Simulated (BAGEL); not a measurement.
**HF/3-21G (density fitting with qzvpp-jkfit) run of C4H3B (SMILES C#CBC#C)**

Aim: the energy change on altering one bond length of C4H3B at HF/3-21G (density fitting with qzvpp-jkfit), from 2 runs. 

The results are computed with BAGEL 1.2.2.

2 further runs of the same task are left out: 2 that didn't finish.

### 1 The structure to begin with

C4H3B has 8 atoms, charge 0, and is taken as a singlet. SMILES: `C#CBC#C`. Geometry: relaxed at GFN2-xTB.

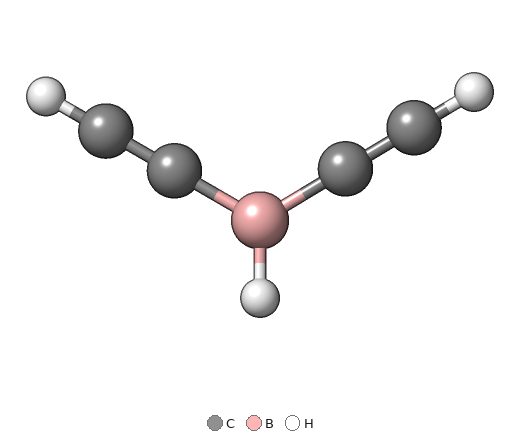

Viewed from a chosen angle; carbon grey, boron pink, hydrogen white.

### 2 A single-point energy at HF/3-21G (density fitting with qzvpp-jkfit)

Contents of input.json:

```json
{ "bagel": [

{
  "title": "molecule",
  "basis": "3-21g",
  "df_basis": "qzvpp-jkfit",
  "angstrom": "true",
  "geometry": [
    { "atom": "C", "xyz": [       0.041030,       1.945390,       1.388390 ] },
    { "atom": "C", "xyz": [       0.393200,       0.985860,       0.748600 ] },
    { "atom": "B", "xyz": [       0.837240,      -0.212670,      -0.044780 ] },
    { "atom": "C", "xyz": [      -0.199060,      -1.034970,      -0.761400 ] },
    { "atom": "C", "xyz": [      -1.028900,      -1.694440,      -1.336390 ] },
    { "atom": "H", "xyz": [      -0.263480,       2.783230,       1.947260 ] },
    { "atom": "H", "xyz": [       1.971960,      -0.502160,      -0.102500 ] },
    { "atom": "H", "xyz": [      -1.751990,      -2.270240,      -1.839170 ] }
  ]
},

{ "title": "hf" },

{ "title": "print", "file": "orbitals.molden", "orbitals": "true" }

]}
```

On the command line:

```
$ BAGEL_NUM_THREADS=1 BAGEL input.json > input.out
```

Log:

```text
* using 1 threads per process

  ===============================================================
  ===============================================================

  *** Geometry ***

  { "atom" : "C", "xyz" : [      0.077535,      3.676254,      2.623677 ] },
  { "atom" : "C", "xyz" : [      0.743040,      1.863005,      1.414649 ] },
  { "atom" : "B", "xyz" : [      1.582154,     -0.401888,     -0.084622 ] },
  { "atom" : "C", "xyz" : [     -0.376169,     -1.955810,     -1.438837 ] },
  { "atom" : "C", "xyz" : [     -1.944339,     -3.202028,     -2.525411 ] },
  { "atom" : "H", "xyz" : [     -0.497905,      5.259542,      3.679788 ] },
  { "atom" : "H", "xyz" : [      3.726464,     -0.948945,     -0.193697 ] },
  { "atom" : "H", "xyz" : [     -3.310781,     -4.290132,     -3.475528 ] },

  Number of auxiliary basis functions:      429

  Since a DF basis is specified, we compute 2- and 3-index integrals:
    o Being stored without compression. Storage requirement is 0.009 GB

  Number of basis functions:       51
  Number of electrons      :       32

    * METHOD: MOLECULE                             0.11

  *** RHF ***

  === Nuclear Repulsion ===
   106.0738963679

      * DIIS with orbital gradients will be used.

  === RHF iteration (3-21g) ===
      0       -176.72019361          0.01737111           0.02
      1       -176.79883259          0.00543307           0.02
      2       -176.80525313          0.00285734           0.02
      3       -176.80682204          0.00099793           0.02
      4       -176.80704918          0.00018433           0.02
      5       -176.80707820          0.00008741           0.02
      6       -176.80708631          0.00003008           0.02
      7       -176.80708726          0.00000650           0.02
      8       -176.80708729          0.00000083           0.02
      9       -176.80708729          0.00000041           0.02
     10       -176.80708729          0.00000014           0.02
     11       -176.80708729          0.00000004           0.02
     12       -176.80708729          0.00000001           0.02
     13       -176.80708729          0.00000001           0.02
    * SCF iteration converged.

    * Permanent dipole moment:
           (    0.353519,    -0.090769,    -0.019839) a.u.

    * METHOD: HF                                   0.33

    * METHOD: PRINT                                0.00

  ===============================================================
```

It took 0.6 s on 1 thread of Arm Neoverse V2, shared host.

### 3 The distorted shape

Contents of hf.json:

```json
{ "bagel" : [

{
  "title" : "molecule",
  "basis" : "3-21g",
  "df_basis" : "qzvpp-jkfit",
  "angstrom" : true,
  "geometry" : [
    { "atom" : "C", "xyz" : [       0.193274,       1.526500,       1.108975 ] },
    { "atom" : "C", "xyz" : [       0.545444,       0.566970,       0.469185 ] },
    { "atom" : "B", "xyz" : [       0.989484,      -0.631560,      -0.324195 ] },
    { "atom" : "C", "xyz" : [      -0.046816,      -1.453860,      -1.040815 ] },
    { "atom" : "C", "xyz" : [      -0.876656,      -2.113330,      -1.615805 ] },
    { "atom" : "H", "xyz" : [      -0.263480,       2.783230,       1.947260 ] },
    { "atom" : "H", "xyz" : [       2.124204,      -0.921050,      -0.381915 ] },
    { "atom" : "H", "xyz" : [      -1.599746,      -2.689130,      -2.118585 ] }
  ]
},

{
  "title" : "hf"
},

{
  "title" : "print",
  "file" : "orbitals.molden",
  "orbitals" : true
}

]}
```

On the command line:

```
$ BAGEL_NUM_THREADS=1 BAGEL hf.json > hf.out
```

Log:

```text
* using 1 threads per process

  ===============================================================
  ===============================================================

  *** Geometry ***

  { "atom" : "C", "xyz" : [      0.365235,      2.884667,      2.095659 ] },
  { "atom" : "C", "xyz" : [      1.030740,      1.071418,      0.886631 ] },
  { "atom" : "B", "xyz" : [      1.869854,     -1.193475,     -0.612640 ] },
  { "atom" : "C", "xyz" : [     -0.088469,     -2.747397,     -1.966855 ] },
  { "atom" : "C", "xyz" : [     -1.656640,     -3.993615,     -3.053429 ] },
  { "atom" : "H", "xyz" : [     -0.497905,      5.259542,      3.679788 ] },
  { "atom" : "H", "xyz" : [      4.014164,     -1.740532,     -0.721715 ] },
  { "atom" : "H", "xyz" : [     -3.023082,     -5.081719,     -4.003545 ] },

  Number of auxiliary basis functions:      429

  Since a DF basis is specified, we compute 2- and 3-index integrals:
    o Being stored without compression. Storage requirement is 0.009 GB

  Number of basis functions:       51
  Number of electrons      :       32

    * METHOD: MOLECULE                             0.11

  *** RHF ***

  === Nuclear Repulsion ===
   104.5873894840

      * DIIS with orbital gradients will be used.

  === RHF iteration (3-21g) ===
      0       -176.60896822          0.01851579           0.02
      1       -176.69705619          0.00758611           0.02
      2       -176.70801948          0.00382555           0.02
      3       -176.71099112          0.00118096           0.02
      4       -176.71132954          0.00020668           0.02
      5       -176.71135991          0.00010324           0.02
      6       -176.71136733          0.00006241           0.02
      7       -176.71137018          0.00002956           0.02
      8       -176.71137088          0.00000979           0.02
      9       -176.71137094          0.00000488           0.02
     10       -176.71137094          0.00000268           0.02
     11       -176.71137095          0.00000059           0.02
     12       -176.71137095          0.00000030           0.02
     13       -176.71137095          0.00000019           0.02
     14       -176.71137095          0.00000010           0.02
     15       -176.71137095          0.00000005           0.02
     16       -176.71137095          0.00000003           0.02
     17       -176.71137095          0.00000001           0.02
     18       -176.71137095          0.00000000           0.02
    * SCF iteration converged.

    * Permanent dipole moment:
           (    0.420811,    -0.306471,    -0.165120) a.u.

    * METHOD: HF                                   0.41

    * METHOD: PRINT                                0.00

  ===============================================================
```

It took 0.68 s on 1 thread of Arm Neoverse V2, shared host.

### 4 Outcome

At HF/3-21G (density fitting with qzvpp-jkfit):

| quantity | value |
| --- | --- |
| first shape: total energy | -176.80709 Eh |
| first shape: dipole moment | 0.93 D |
| first shape: HOMO energy | -10.86 eV |
| first shape: LUMO energy | 1.29 eV |
| first shape: HOMO–LUMO gap | 12.15 eV |
| distorted shape: total energy | -176.71137 Eh |
| distorted shape: dipole moment | 1.39 D |
| distorted shape: HOMO energy | -10.77 eV |
| distorted shape: LUMO energy | 1.41 eV |
| distorted shape: HOMO–LUMO gap | 12.18 eV |
| energy change with the C1–H6 bond stretched from 1.052 to 1.578 Å | 2.605 eV |

In words: With the C1–H6 bond stretched from 1.052 to 1.578 Å the energy rises by 2.60 eV (60 kcal/mol). The first shape isn't relaxed at this level, so the change isn't measured from a minimum.
